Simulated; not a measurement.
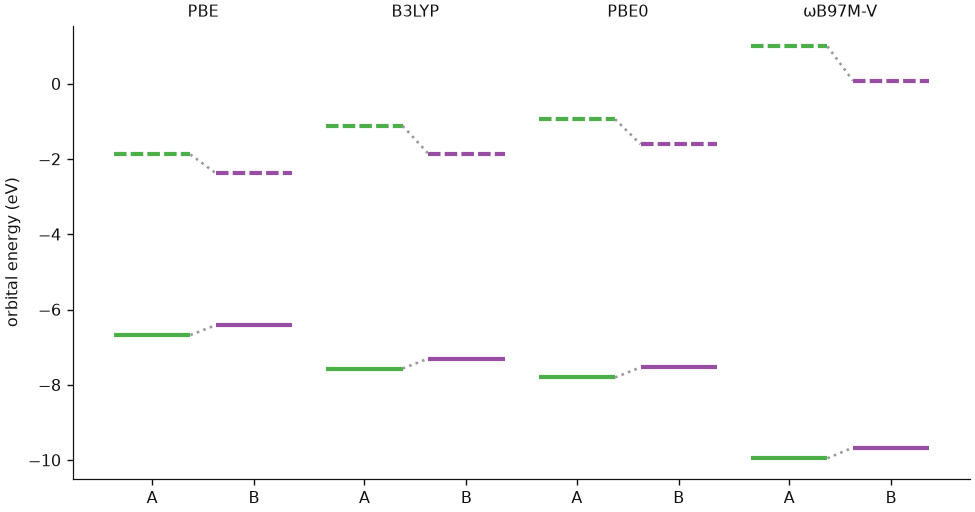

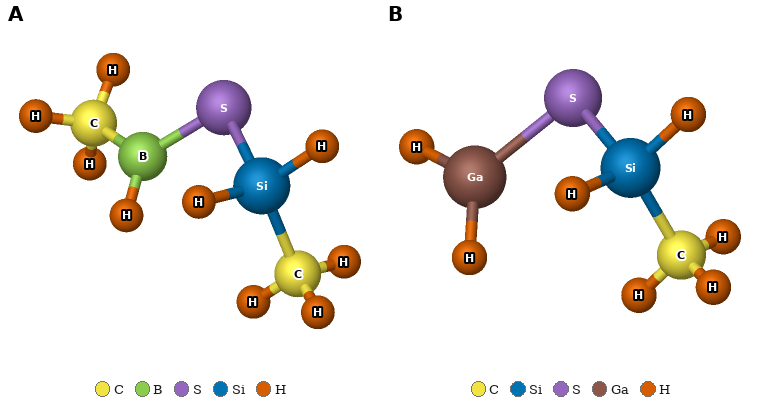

One change: A, C₂H₉BSSi (SMILES CBS[SiH2]C), becomes B, CH₇GaSSi (SMILES C[SiH2][S][GaH2]). CH₄B (bound through B) on S is replaced by GaH₂. HOMO (solid) and LUMO (dashed) computed in def2-TZVPP at PBE0-D4/def2-TZVP geometries, both minima by their frequencies, gas phase. Empty levels above zero depend strongly on the basis.

What does the change do to HOMO and LUMO?

PBE: the HOMO rises by 0.26 eV, the LUMO falls by 0.50 eV, and the separation goes from 4.80 to 4.04 eV. B3LYP: the HOMO rises by 0.27 eV, the LUMO falls by 0.74 eV, and the separation goes from 6.45 to 5.45 eV. PBE0: the HOMO rises by 0.27 eV, the LUMO falls by 0.67 eV, and the separation goes from 6.86 to 5.93 eV. ωB97M-V: the HOMO rises by 0.28 eV, the LUMO falls by 0.91 eV, and the separation goes from 10.95 to 9.75 eV.

Do the functionals agree on the effect?

They agree on the direction for both levels; the HOMO shift lies between 0.26 and 0.28 eV and the LUMO shift between −0.91 and −0.50 eV, while the separations themselves differ by up to 6.1 eV between functionals.

Note: one conformer of each flexible molecule.
